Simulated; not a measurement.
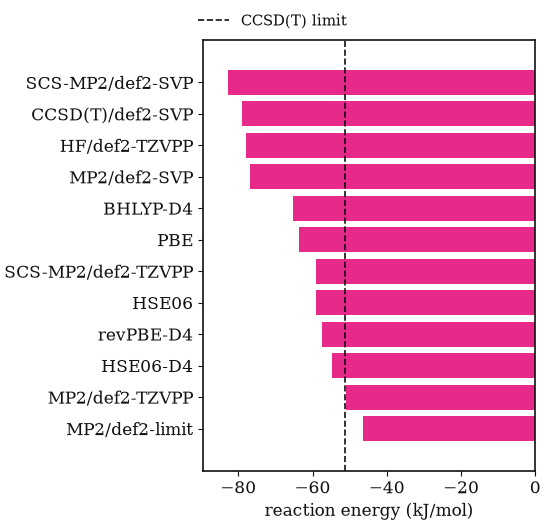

Electronic reaction energy of CH₄Cl₂GeS ([CH3][Ge]([SH])([Cl])[Cl]) + HF (F) → GeHSCl₂F ([F][Ge]([SH])([Cl])[Cl]) + CH₄ (C) (SMILES in brackets) at several levels (functionals in def2-TZVPP unless a basis is named), isolated molecules at PBE0-D4 triple-zeta geometries, minima by their frequencies, no zero-point or thermal terms. The line is frozen-core CCSD(T) at the basis limit (MP2 extrapolated from triple and quadruple zeta, plus CCSD(T) less MP2 in a smaller set). No dispersion term is added to PBE and HSE06. The distance of SCS-MP2/def2-SVP, CCSD(T)/def2-SVP, MP2/def2-SVP, SCS-MP2/def2-TZVPP and MP2/def2-TZVPP to the limit includes basis error. The limit lies 4.7 kJ/mol from CCSD(T)/def2-TZVPP, so the line itself is uncertain by a part of that.

**Which level comes closest to the line (CCSD(T) limit), and which misses most?**

Closest MP2/def2-TZVPP (−51.0 kJ/mol), against −51.3 kJ/mol; farthest SCS-MP2/def2-SVP (−82.9 kJ/mol).

**Give the values.**

| level | kJ/mol | less CCSD(T) limit |
| --- | --- | --- |
| SCS-MP2/def2-SVP | −82.9 | −31.6 |
| CCSD(T)/def2-SVP | −78.9 | −27.7 |
| HF/def2-TZVPP | −78.0 | −26.7 |
| MP2/def2-SVP | −76.9 | −25.6 |
| BHLYP-D4 | −65.2 | −14.0 |
| PBE | −63.5 | −12.2 |
| SCS-MP2/def2-TZVPP | −59.1 | −7.9 |
| HSE06 | −59.0 | −7.8 |
| revPBE-D4 | −57.5 | −6.2 |
| HSE06-D4 | −54.8 | −3.6 |
| MP2/def2-TZVPP | −51.0 | 0.2 |
| MP2/def2-limit | −46.3 | 4.9 |
| CCSD(T) limit | −51.3 | 0.0 |

Note: no scalar relativity up to krypton; outer-core shells are correlated without core-valence functions, which makes the correlated values less sure.
